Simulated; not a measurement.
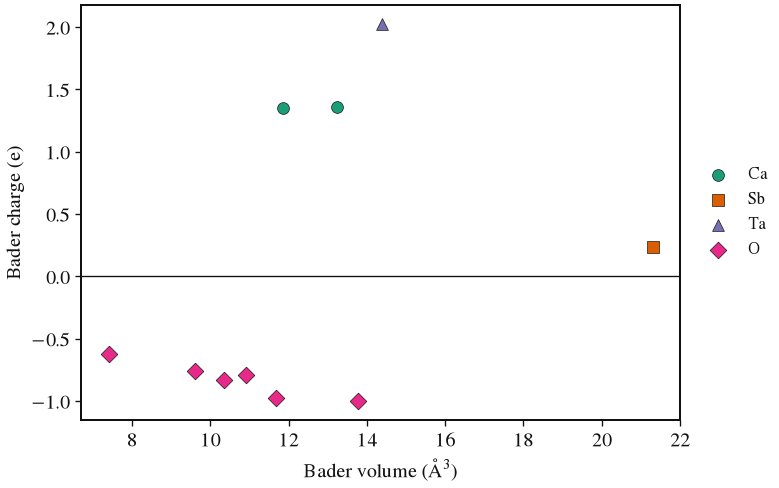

Bader charges of the atoms (positive: electrons lost), against the volumes of their basins.

The material is Ca2TaSbO6 (amorphous cell), 10 atoms in the cell; a = 5.54 Å, b = 4.34 Å, c = 5.62 Å, α = 109.89°, β = 101.29°, γ = 88.55°.

Computed with an electronic-structure code: DFT with PBE, PAW plane waves, no spin polarisation, 4×5×4 k mesh.

### What are the charges by element?

The Bader charges are Ta +2.03 e, Ca +1.35 e, Sb +0.23 e and O from −1.00 to −0.62 e. Summed over the cell, Ca gives up most (2.7 e) and O takes most (5.0 e).

### Which atoms take the most room?

Sb has the largest basins, 21.3 Å³ on average, and O the smallest, 10.6 Å³.

### Are all O atoms alike?

The charges of the O atoms differ by up to 0.38 e, so they sit on unlike sites.

The atoms aren't at rest in this cell (largest force 7.7 eV/Å), so the relaxed material can differ. Spin-orbit coupling is left out, which matters for Ta.

Cost: the run behind this (10 atoms in its input) took 56 s of wall time on 2 threads (processor not recorded). The program was a development build.
